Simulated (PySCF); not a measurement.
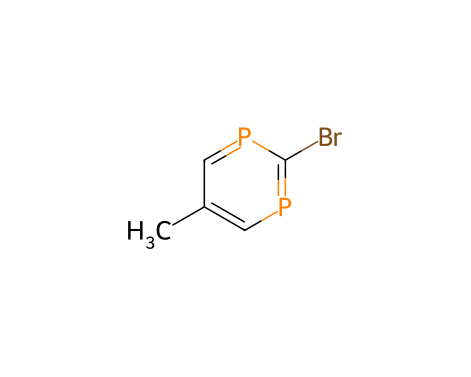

Skeletal drawing of a molecule.

Give its SMILES.

Answer. Cc1cpc(Br)pc1

Give the formula, hydrogens included.

Answer. C5H5BrP2.

An optimisation with GFN2-xTB gave a structure of which point group?

Answer. Cs.

More results for the same structure follow; atom numbers are the same in all pictures, views and colours differ. Computed geometry: GFN2-xTB optimisation. No frequency run is at hand to confirm it as a minimum.

### Geometry

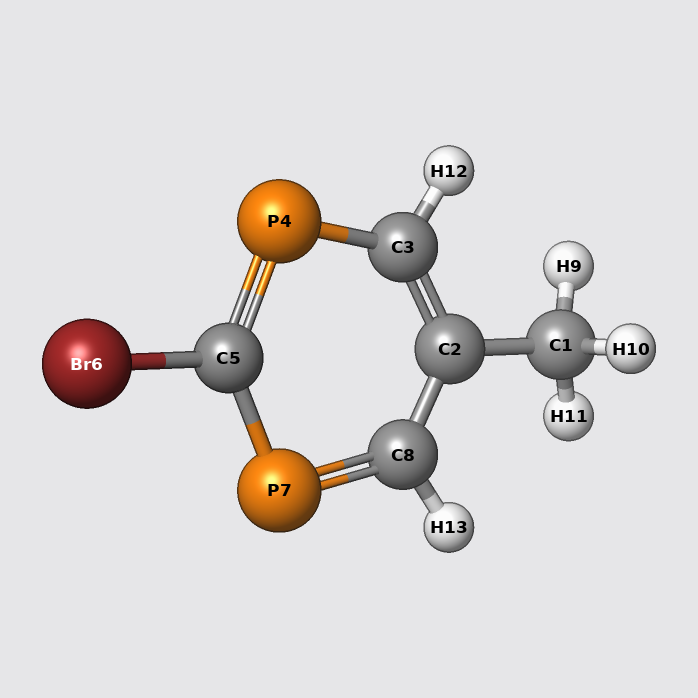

No frequency run is at hand to confirm it as a minimum.

How are the neighbours of atom 3 arranged?

Answer. C3 has 3 neighbours (C2 at 1.39, P4 at 1.73, H12 at 1.08 Å); the arrangement is trigonal planar.

Describe the coordination of atom 4.

Answer. P4 has 2 neighbours (C3 at 1.73, C5 at 1.74 Å); the arrangement is bent.

Describe the coordination of atom 1.

Answer. C1 has 4 neighbours (C2 at 1.50, H9 at 1.09, H10 at 1.09, H11 at 1.09 Å); the arrangement is tetrahedral.

What is the geometry at C2?

Answer. C2 has 3 neighbours (C1 at 1.50, C3 at 1.39, C8 at 1.39 Å); the arrangement is trigonal planar.

Which bond is the longest?

Answer. C5–Br6, 1.931 Å.

What is the dihedral angle C3–P4–C5–Br6?

Answer. 180° in size, that is anti.

### Spin–spin coupling

No frequency run is at hand to confirm it as a minimum. Method: B3LYP/pcJ-1 (pcSseg-1 on Br) indirect spin-spin coupling, non-relativistic, gas phase (PySCF 2.14.0). Isotopes: 13C, 1H, 31P.

Give the spin–spin coupling constants of these pairs, with the number of bonds between them: C3/P4, C5/P7, C2/P4, P4/P7, P7/H13, C1/P4, P4/C8.

| pair | bonds apart | J (Hz) |
| --- | --- | --- |
| C3, P4 | 1 | −73.2 |
| C5, P7 | 1 | −110.6 |
| C2, P4 | 2 | −12.6 |
| P4, P7 | 2 | −38.1 |
| P7, H13 | 2 | 49.8 |
| C1, P4 | 3 | 2.9 |
| P4, C8 | 3 | 18.2 |

### Electronic properties

No frequency run is at hand to confirm it as a minimum. Properties computed with B3LYP/pcJ-1 (pcSseg-1 on Br), gas phase (PySCF 2.14.0).

Estimate the dipole moment.

Answer. 3.35 D.

### Quadrupole coupling

No frequency run is at hand to confirm it as a minimum. Electric field gradients from the ground-state density, B3LYP/pcJ-1 (pcSseg-1 on Br) (PySCF 2.14.0), non-relativistic apart from any core potentials.

Give the largest field-gradient component, the quadrupole coupling constant and the asymmetry for 79Br at Br6 (Q = 313 mb), 2H at H9 (Q = 2.86 mb), 2H at H10 (Q = 2.86 mb), 2H at H12 (Q = 2.86 mb).

```json
{"atom": "Br6", "V_zz (a.u.)": "8.071", "e²qQ/h (MHz)": "593.6", "η": "0.05"}
{"atom": "H9", "V_zz (a.u.)": "0.301", "e²qQ/h (MHz)": "0.203", "η": "0.05"}
{"atom": "H10", "V_zz (a.u.)": "0.298", "e²qQ/h (MHz)": "0.200", "η": "0.03"}
{"atom": "H12", "V_zz (a.u.)": "0.307", "e²qQ/h (MHz)": "0.206", "η": "0.10"}
```

The geometry is semi-empirical. Around Br, P such bond lengths and angles can be off by a tenth of an ångström or more and by several degrees, and values that hang on the shape move with them.

The PySCF run behind this (13 atoms in its input) took 2.8 min on one thread (processor not recorded).
